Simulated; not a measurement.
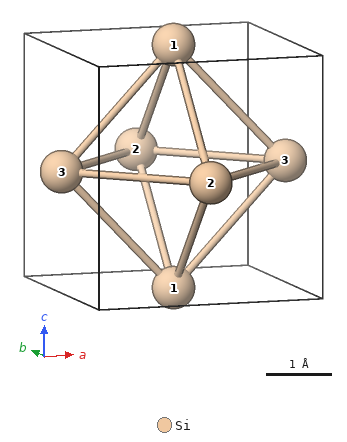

**Figure 1.** The input geometry (ball-and-stick view of the cell of the calculation, seen slightly off an axis; atoms are numbered from 1 in the order of the input). An atom can appear more than once, as a periodic image.

**Si: geometry relaxation**

- system: Si (P4/mmm, 3 atoms in the cell)
- method: DFT PBE, scalar-relativistic, plane waves, PAW, no spin polarisation

The structure was made by a generator, so it may or may not be a known phase. Figures and captions count atoms from 1; the log counts them from 0 in places.

Input
```yaml
crystal:
  lattice:
    - [3.6383397403, 0.0, 0.0]
    - [0.0, 3.6383397403, 0.0]
    - [0.0, 0.0, 3.7924982417]
  atoms:
    - { symbol: Si, position: [0.5, 0.5, 0.0] }
    - { symbol: Si, position: [0.5, 0.0, 0.5] }
    - { symbol: Si, position: [0.0, 0.5, 0.5] }
basis:
  ecutwfc: 420
kpoints:
  mp_grid: { grid: [6, 6, 4] }
hamiltonian:
  xc: pbe
scf:
  occupations: { method: gaussian, width: 0.1 }
  lower_state_search: "off"
output:
  forces: true
  stress: true
  eigenvalues: true
relax:
  adjacent_minimum: "off"
  f_tol: 0.04
  max_steps: 70
  cell: { stress_tol: 0.4 }
```

Run as:
```bash
dft run input.yaml --threads 1 --pin off --max-ram 2560MiB --backend cpu --events-out ev --progress --plain --runs-dir out
```

The program's output
```
Engine: dft, x86_64-unknown-linux-gnu
Pseudopotentials: kind: paw
Pseudopotential: Si, paw, valence charge 4, recommended cutoff 420 eV (normal), Si.paw
Functional definition: PBE
  parameter kappa = 0.804
  parameter beta = 0.06672455060314922
  exchange = pbe_x(kappa = kappa, mu = beta*pi^2/3)
  correlation = pbe_c(beta = beta)
Crystal: 3 atoms, lattice volume = 50.203 Å³
Basis set: ecut = 420 eV, 965 PW (Γ), exchange–correlation on 50×50×54 points (8 copies of the dense FFT grid, shifted against one another)
Bands: 10, of which v1, the nominal top of the filled ones, is band 6 counted from 1 (5 counted from 0)
Symmetry: 16 space group operations
Space group: P4/mmm (ITA 123), of the structure as read, at distance tolerance 3.7e-5 Å
k-points: 30 of 144
Non-local potential: Si, projectors of the file, l = 0: 2, l = 1: 2, l = 2: 2
PAW form: soft (Blöchl's): semilocal exchange-correlation on the pseudo side does not see the compensation charge
PAW one-centre angular grid: Si, 110 points (default); XC on 64 Gauss nodes
Initial density: superposition of atomic densities (neutral atoms: chi_scale 0, normalization atom), corrected by the library's trained network
Initial wavefunctions: pseudopotential atomic-orbital guess
Functional: x = pbe(κ = 0.804, μ = 0.2195149727645171), c = pbe(β = 0.06672455060314922)
SCF iter   1: F=—  HF=-1906.192342 eV  |F-HF|=—  |Δ(HF+E_count)|=         —  Δρ=1.96e-3  dr2=2.94e-3  ethr=1.77e-3  ⟨swp⟩=5.6  Hψ=2214  notcnv=0
preconditioner: auto → none  [metal: Δε(μ)=0.078 eV  Ē_g=8.493 eV  σ=0.100 eV  W_gap=0.38  n_scr=6 (ndim 8)  ℏωp=18.2 eV  f_vac=0.000  D(μ)=1.15/eV (n_scr^D=6)  sad-step TF]
SCF iter   2: F=—  HF=-1906.193150 eV  |F-HF|=—  |Δ(HF+E_count)|=   8.08e-4  Δρ=1.28e-3  dr2=1.29e-3  ethr=2.45e-5  ⟨swp⟩=1.9  Hψ=615  notcnv=0
SCF iter   3: F=—  HF=-1906.193991 eV  |F-HF|=—  |Δ(HF+E_count)|=   8.42e-4  Δρ=2.59e-4  dr2=8.30e-5  ethr=1.08e-5  ⟨swp⟩=2.3  Hψ=465  notcnv=0
SCF iter   4: F=—  HF=-1906.193969 eV  |F-HF|=—  |Δ(HF+E_count)|=   2.19e-5  Δρ=8.58e-5  dr2=4.17e-6  ethr=6.92e-7  ⟨swp⟩=2.1  Hψ=439  notcnv=0
SCF iter   5: F=—  HF=-1906.193969 eV  |F-HF|=—  |Δ(HF+E_count)|=   1.91e-7  Δρ=2.37e-5  dr2=1.35e-7  ethr=3.47e-8  ⟨swp⟩=2.3  Hψ=462  notcnv=0
SCF iter   6: F=-1906.193970 eV  HF=-1906.193970 eV  |F-HF|=7.64e-9  |Δ(HF+E_count)|=   2.46e-7  Δρ=3.24e-6  dr2=7.22e-9  ethr=8.33e-10  ⟨swp⟩=6.1  Hψ=1521  notcnv=0
SCF 1 converged in 6 iterations: F = -1906.193970 eV  dr2 = 7.22e-9
  greatest PAW one-centre occupation: 0.673 electrons in one spin orbital (limit 2), on the Si atom at site 0 (counted from 0), in its partial waves of l = 0
relax step   1: F+E_penalty+E_count = -1906.19396962 eV  Δ(F+E_penalty+E_count) = +0.000e0 eV  max|allowed force component| = 4.207e-30 eV/Å  Δτ_max = 0.0000 Å  P = -1.294 GPa  Ω = 50.203 Å³  (6 SCF iters, dr2 threshold 1.00e-7 eV, accepted)
Crystal: 3 atoms, lattice volume = 49.636 Å³
Basis set: ecut = 420 eV, 957 PW (Γ), exchange–correlation on 50×50×54 points (8 copies of the dense FFT grid, shifted against one another)
Initial density: handed on by an earlier stage of this run
Initial wavefunctions: those handed on with the density
iter 1 solved again at ethr=2.63e-6 eV; its pass at ethr=3.10e-3 eV (dr2=3.16e-4 eV) is discarded
SCF iter   1: F=—  HF=-1906.197269 eV  |F-HF|=—  |Δ(HF+E_count)|=         —  Δρ=5.65e-4  dr2=3.29e-4  ethr=2.63e-6  ⟨swp⟩=2.4  Hψ=2332  notcnv=0
preconditioner: auto → none  [metal: Δε(μ)=0.052 eV  Ē_g=8.556 eV  σ=0.100 eV  W_gap=0.28  n_scr=6 (ndim 8)  ℏωp=18.3 eV  f_vac=0.000  D(μ)=1.30/eV (n_scr^D=6)]
SCF iter   2: F=—  HF=-1906.197154 eV  |F-HF|=—  |Δ(HF+E_count)|=   1.16e-4  Δρ=1.73e-4  dr2=1.71e-5  ethr=2.63e-6  ⟨swp⟩=2.5  Hψ=485  notcnv=0
SCF iter   3: F=—  HF=-1906.197137 eV  |F-HF|=—  |Δ(HF+E_count)|=   1.62e-5  Δρ=7.30e-5  dr2=2.69e-6  ethr=1.43e-7  ⟨swp⟩=2.5  Hψ=465  notcnv=0
SCF iter   4: F=-1906.197137 eV  HF=-1906.197137 eV  |F-HF|=2.38e-8  |Δ(HF+E_count)|=   2.53e-7  Δρ=2.21e-5  dr2=2.60e-7  ethr=2.50e-9  ⟨swp⟩=3.7  Hψ=1485  notcnv=0
SCF 2 converged in 4 iterations: F = -1906.197137 eV  dr2 = 2.60e-7
relax step   2: F+E_penalty+E_count = -1906.19713720 eV  Δ(F+E_penalty+E_count) = -3.168e-3 eV  max|allowed force component| = 6.574e-31 eV/Å  Δτ_max = 0.0000 Å  P = -0.337 GPa  Ω = 49.636 Å³  energy of the carried Pulay correction = +8.978e-5 eV  (4 SCF iters, dr2 threshold 3.00e-7 eV, accepted)
Crystal: 3 atoms, lattice volume = 49.411 Å³
iter 1 solved again at ethr=3.54e-7 eV; its pass at ethr=3.10e-3 eV (dr2=4.25e-5 eV) is discarded
SCF iter   1: F=—  HF=-1906.197654 eV  |F-HF|=—  |Δ(HF+E_count)|=         —  Δρ=2.67e-4  dr2=4.70e-5  ethr=3.54e-7  ⟨swp⟩=2.1  Hψ=2314  notcnv=0
preconditioner: auto → none  [metal: Δε(μ)=0.093 eV  Ē_g=8.578 eV  σ=0.100 eV  W_gap=0.46  n_scr=6 (ndim 8)  ℏωp=18.3 eV  f_vac=0.000  D(μ)=1.24/eV (n_scr^D=6)]
SCF iter   2: F=—  HF=-1906.197631 eV  |F-HF|=—  |Δ(HF+E_count)|=   2.26e-5  Δρ=1.17e-4  dr2=5.77e-6  ethr=3.54e-7  ⟨swp⟩=2.4  Hψ=441  notcnv=0
SCF iter   3: F=—  HF=-1906.197631 eV  |F-HF|=—  |Δ(HF+E_count)|=   3.57e-7  Δρ=5.31e-5  dr2=1.09e-6  ethr=4.81e-8  ⟨swp⟩=2.1  Hψ=441  notcnv=0
SCF iter   4: F=-1906.197631 eV  HF=-1906.197631 eV  |F-HF|=3.20e-9  |Δ(HF+E_count)|=   7.72e-8  Δρ=4.61e-6  dr2=1.75e-8  ethr=2.50e-9  ⟨swp⟩=5.9  Hψ=1538  notcnv=0
SCF 3 converged in 4 iterations: F = -1906.197631 eV  dr2 = 1.75e-8
relax step   3: F+E_penalty+E_count = -1906.19763075 eV  Δ(F+E_penalty+E_count) = -4.935e-4 eV  max|allowed force component| = 9.861e-32 eV/Å  Δτ_max = 0.0000 Å  P = -0.051 GPa  Ω = 49.411 Å³  energy of the carried Pulay correction = +1.213e-4 eV  (4 SCF iters, dr2 threshold 3.00e-7 eV, accepted)
Initial wavefunctions: pseudopotential atomic-orbital guess (no wavefunctions were taken with the density)
iter 1 solved again at ethr=4.85e-8 eV; its pass at ethr=3.10e-3 eV (dr2=5.82e-6 eV) is discarded
SCF iter   1: F=—  HF=-1906.197522 eV  |F-HF|=—  |Δ(HF+E_count)|=         —  Δρ=1.10e-5  dr2=2.46e-8  ethr=4.85e-8  ⟨swp⟩=3.3  Hψ=3152  notcnv=0
preconditioner: auto → none  [metal: Δε(μ)=0.094 eV  Ē_g=8.578 eV  σ=0.100 eV  W_gap=0.46  n_scr=6 (ndim 8)  ℏωp=18.3 eV  f_vac=0.000  D(μ)=1.23/eV (n_scr^D=6)]
SCF iter   2: F=—  HF=-1906.197509 eV  |F-HF|=—  |Δ(HF+E_count)|=   1.33e-5  Δρ=5.58e-6  dr2=4.06e-9  ethr=2.05e-10  ⟨swp⟩=2.2  Hψ=502  notcnv=0
SCF iter   3: F=-1906.197509 eV  HF=-1906.197509 eV  |F-HF|=4.85e-9  |Δ(HF+E_count)|=   1.43e-8  Δρ=2.78e-6  dr2=9.00e-10  ethr=1.60e-11  ⟨swp⟩=6.7  Hψ=1467  notcnv=0
SCF 4 converged in 3 iterations: F = -1906.197509 eV  dr2 = 9.00e-10
relax step   4: F+E_penalty+E_count = -1906.19750922 eV  Δ(F+E_penalty+E_count) = +1.215e-4 eV  max|allowed force component| = 1.315e-31 eV/Å  Δτ_max = 0.0000 Å  P = -0.057 GPa  Ω = 49.411 Å³  stress off target by 1.06e-1 GPa  SCF on the basis re-selected at this cell (its energy is not comparable with the rows above)  (3 SCF iters)
```

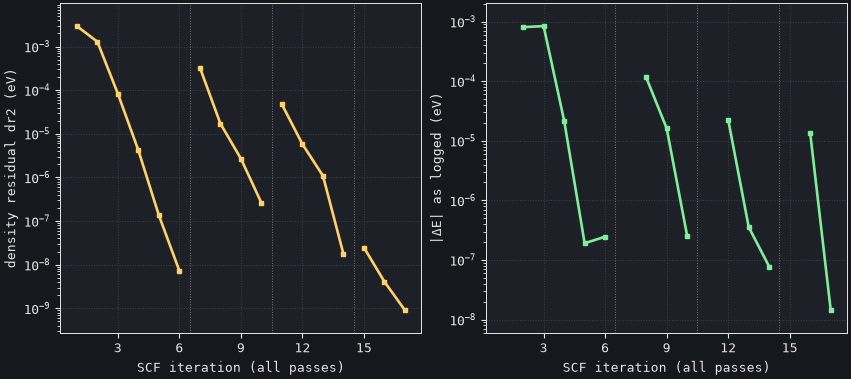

**Figure 2.** Convergence of the self-consistent field: density residual dr2 and size of the energy change against the SCF iteration. The dotted lines part the SCF passes of the relaxation: geometry steps, rejected trials and re-solves on a re-selected basis. The passes take 6, 4, 4 and 3 iterations.

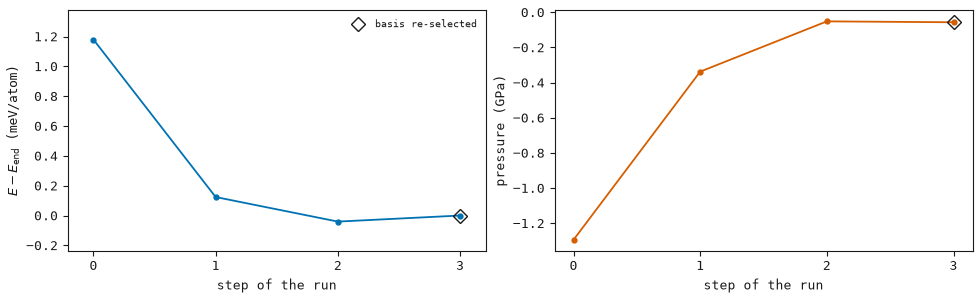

**Figure 3.** Progress of the relaxation, step by step (the first geometry is step 0 here and step 1 in the log).

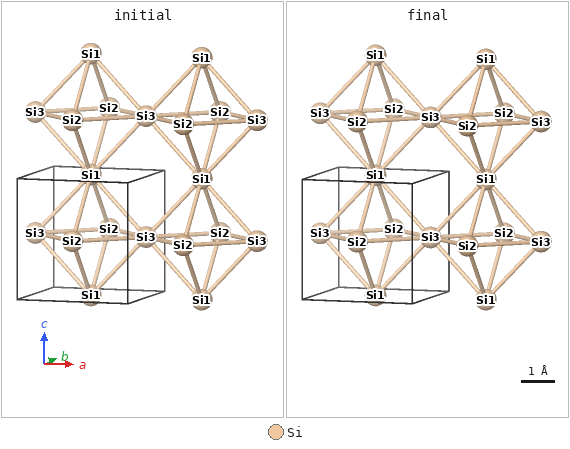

**Figure 4.** Before (left) and after (right) the relaxation, at one scale (ball-and-stick view of the cell of the calculation, repeated 2 × 1 × 2, seen slightly off an axis). The atoms keep their places relative to the cell (all moves are under 0.005 Å). The volume changes by −1.6 %, with a = b 3.638 → 3.622 Å (−0.4 %), c 3.792 → 3.766 Å (−0.7 %). Among the contacts that change: Si1–Si2 2.628 → 2.613 Å, Si2–Si3 2.573 → 2.561 Å. The space group stays P4/mmm (No. 123). The energy falls by 1.2 meV per atom in 2 geometry steps. All forces vanish by symmetry, so only the cell relaxes. The pressure goes from −1.29 to −0.06 GPa. A last SCF at the same geometry on a re-selected plane-wave basis shifts the energy by +0.0 meV per atom. (Atoms are counted from 1 in the order of the input.)

```
basis re-selected at this cell: Δ(F+E_penalty+E_count) = +1.215e-4 eV, ΔP = -0.005 GPa vs the last step (what re-selecting the basis moved, of the pressure what is left beyond the Pulay correction that the steps carried, after the strain that the cell walked since its last selection, with what the two solves' SCF thresholds leave and, on support functions, any second-order correction that the steps lacked; it is no measure of the basis error at this ecutwfc). This SCF's stress stands 1.06e-1 GPa from its target on what of the cell is left free (relax.cell.stress_tol is 4.00e-1 GPa) and its largest allowed force component is 1.31e-31 eV/Å (relax.f_tol is 4.00e-2 eV/Å): within both
SCF converged after 3 iterations
Free energy (F): -1906.197509 eV
Harris-Foulkes:  -1906.197509 eV  (|F-HF|=4.85e-9)
Internal energy: -1906.191380 eV  (E = F + TS)
E sigma→0 (E₀):  -1906.194445 eV
Entropy (-TS):   -0.006129 eV (-2.043 meV/atom)
Fermi energy:    8.774692 eV
--- Per-component energies (eV) ---
  E_band       = 38.820620
  E_kinetic    = 121.885543
  E_local      = -36.316766  (includes V_loc(G=0)·N_el)
  E_nonlocal   = 76.579126
  E_hartree    = 12.455904
  E_xc         = -167.027724
  E_vxc        = -142.141984  (∫ρ·V_xc dr)
  E_paw        = -1536.884813  (= ΣΔE_a)
  E_vpaw       = -6.097071  (= ΣTr[D̂ρ^β])
  E_aug_tail   = 0.000020  (compensation charges beyond the density's cutoff)
  E_ewald      = -376.882671
  E_smearing   = -0.006129  (= −TS)
  E_closure    = -0.000000  (closes the sum)
  Σ components = -1906.197509   (vs F -1906.197509, Δ=0.00e0)
--- Forces (eV/Å), atoms counted from 1 ---
  atom   1  Si     0.00000000     0.00000000     0.00000000
  atom   2  Si    -0.00000000     0.00000000     0.00000000
  atom   3  Si     0.00000000     0.00000000     0.00000000
  max |Σ_I F_I| component: 1.97e-31 eV/Å
--- Stress (GPa, compression-positive) ---
       -0.106016       0.000000       0.000000
        0.000000      -0.106016       0.000000
        0.000000       0.000000       0.042246
  P = ⅓ Tr σ = -0.0566 GPa (-0.566 kbar)
--- Band table (eV; the first three rows and the last of 30) ---
  k-point 0: bands = ["-4.9303", "4.5595", "5.1391", "5.1391", "5.4731", "6.2407", "9.3108", "13.7776", "13.8325", "13.8325"]
  k-point 1: bands = ["-4.3629", "1.0307", "5.6259", "5.6259", "6.8049", "8.2648", "10.9474", "10.9474", "11.6063", "11.6875"]
  k-point 2: bands = ["-3.2968", "-1.2131", "6.4488", "6.4488", "7.9307", "9.0260", "9.0260", "9.2965", "9.5172", "12.7759"]
  k-point 29: bands = ["1.1990", "1.8516", "1.8516", "1.9393", "3.9203", "4.2270", "4.2270", "9.6350", "18.6953", "19.8631"]
--- Relaxed structure (3 steps of the walk, 3 accepted, 1 SCFs on fresh bases) ---
  F+E_penalty+E_count = -1906.19750922 eV   max|allowed force component| = 1.315e-31 eV/Å   (the final SCF, on the basis selected at the relaxed cell)
  cell:  # Å, volume = 49.4112 Å³
    - [3.622216183506234, 0.0, 0.0]
    - [-9.497364598253788e-35, 3.622216183506234, 0.0]
    - [0.0, 0.0, 3.7659688713223827]
  atoms:
    - { symbol: Si, position: [0.5, 0.5, 0.0] }
    - { symbol: Si, position: [0.5, -4.1354927699205546e-35, 0.5] }
    - { symbol: Si, position: [3.528953830332206e-35, 0.5, 0.5] }
```

Trajectory as extended XYZ (Å, eV, eV/Å), 4 frames, from step=1 to step=4
```
3
Lattice="3.6383 0.0000 0.0000 0.0000 3.6383 0.0000 0.0000 0.0000 3.7925" Properties=species:S:1:pos:R:3:forces:R:3 step=1 energy=-1906.19397 pressure_GPa=-1.29
Si    1.8192    1.8192    0.0000    0.0000   0.0000   0.0000
Si    1.8192    0.0000    1.8962    0.0000   0.0000   0.0000
Si    0.0000    1.8192    1.8962    0.0000   0.0000   0.0000
3
Lattice="3.6311 0.0000 0.0000 0.0000 3.6311 0.0000 0.0000 0.0000 3.7647" Properties=species:S:1:pos:R:3:forces:R:3 step=2 energy=-1906.19714 pressure_GPa=-0.34
Si    1.8155    1.8155    0.0000    0.0000   0.0000   0.0000
Si    1.8155    0.0000    1.8823    0.0000   0.0000   0.0000
Si    0.0000    1.8155    1.8823    0.0000   0.0000   0.0000
3
Lattice="3.6222 0.0000 0.0000 0.0000 3.6222 0.0000 0.0000 0.0000 3.7660" Properties=species:S:1:pos:R:3:forces:R:3 step=3 energy=-1906.19763 pressure_GPa=-0.05
Si    1.8111    1.8111    0.0000    0.0000   0.0000   0.0000
Si    1.8111    0.0000    1.8830    0.0000   0.0000   0.0000
Si    0.0000    1.8111    1.8830    0.0000   0.0000   0.0000
3
Lattice="3.6222 0.0000 0.0000 0.0000 3.6222 0.0000 0.0000 0.0000 3.7660" Properties=species:S:1:pos:R:3:forces:R:3 step=4 energy=-1906.19751 pressure_GPa=-0.06
Si    1.8111    1.8111    0.0000    0.0000   0.0000   0.0000
Si    1.8111    0.0000    1.8830    0.0000   0.0000   0.0000
Si    0.0000    1.8111    1.8830    0.0000   0.0000   0.0000
```

Key numbers

```csv
quantity,value
outcome,converged
space group (tolerance 0.01 Å),P4/mmm (123)
electrons treated,12
free energy,−1906.1975 eV
Fermi energy,8.775 eV
gap on the k-point mesh,none (metallic)
pressure,−0.06 GPa
final volume,49.41 Å³
largest force (length of the vector) at the end,under 0.001 eV/Å
final cell,"a = 3.622 Å, b = 3.622 Å, c = 3.766 Å, α = 90.00°, β = 90.00°, γ = 90.00°"
hardware,"1 thread of AMD EPYC (Zen 5), 160 GiB of memory available, shared host"
wall time,1.8 s
peak memory,0.37 GiB
```
